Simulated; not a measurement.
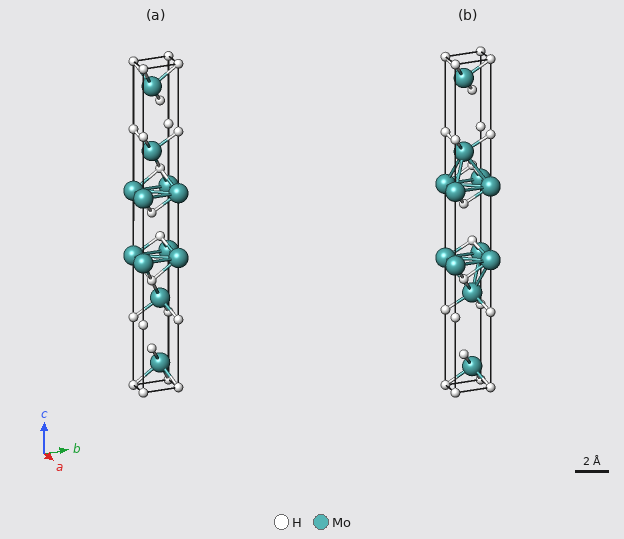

The structure of crystalline Mo₂H₃ (built on the tetradymite_166 type) (coarse preliminary run) before (left) and after (right) a relaxation, at one scale.

Style: ball-and-stick. Shown: the conventional cell (3 times the calculation's cell), slightly off an axis. Lengths and directions refer to the drawn axes.

Case: tetradymite type (R-3m, No. 166).

These are results of DFT PBE, scalar-relativistic, plane waves, PAW, not measurements.

Input
```yaml
crystal:
  lattice:
    - [1.4439053117, 0.8336391204, 6.6932335488]
    - [-1.4439053117, 0.8336391204, 6.6932335488]
    - [0.0, -1.6672782408, 6.6932335488]
  atoms:
    - { symbol: H, position: [0.0, 0.0, 0.0] }
    - { symbol: H, position: [0.2095, 0.2095, 0.2095] }
    - { symbol: H, position: [0.7905, 0.7905, 0.7905] }
    - { symbol: Mo, position: [0.4, 0.4, 0.4] }
    - { symbol: Mo, position: [0.6, 0.6, 0.6] }
basis:
  ecutwfc: 420
kpoints:
  mp_grid: { grid: [6, 6, 6] }
hamiltonian:
  xc: pbe
scf:
  occupations: { method: gaussian, width: 0.1 }
  lower_state_search: "off"
output:
  forces: true
  stress: true
  eigenvalues: true
relax:
  adjacent_minimum: "off"
  f_tol: 0.04
  max_steps: 70
  cell: { stress_tol: 0.4 }
```

Run as
```bash
dft run input.yaml --threads 1 --pin off --max-ram 2560MiB --backend cpu --events-out ev --progress --plain --runs-dir out
```

Describe what moved and what it gained.

The energy falls by 172 meV per atom in 6 accepted moves (7 points after the start). The largest force component goes from 1.7 to 0.016 eV/Å. Pressure: −15.88 GPa at the start and 0.17 GPa at the end. The SCF was repeated once at an unchanged geometry on a basis and grid sized afresh for the cell, which shifted the energy by 0.2 meV per atom at most. The largest moves relative to the cell, 0.40 Å, are those of H2 and H3. H2 goes along +c. By element the largest moves are H 0.40 Å, Mo 0.25 Å. The drawn cell changes as follows: a = b 2.888 → 2.898 Å (+0.4 %), c 20.080 → 20.367 Å (+1.4 %); the volume changes by +2.2 %. Among the contacts that change: Mo4–Mo5 3.154 → 2.778 Å, H1–Mo4 2.138 → 2.007 Å, H2–Mo5 2.024 → 1.955 Å, Mo4–Mo4 2.888 → 2.898 Å. Among the angles between lasting bonds that change: Mo4–H1–Mo5 95.0° → 87.6°, Mo4–H1–Mo4 85.0° → 92.4°, Mo4–H3–Mo4 91.0° → 95.7°. The space group stays R-3m (No. 166).

Limits of the set-up: without a dispersion correction the spacing of layers or molecules that only dispersion holds together is unreliable.

The PBE cell relaxation behind this (5 atoms in its input) took 15 s of wall time on one thread of Intel Xeon Platinum 8488C (Sapphire Rapids), with a peak memory of 0.37 GiB. The host was shared, so the time is rough. The program was a development build.
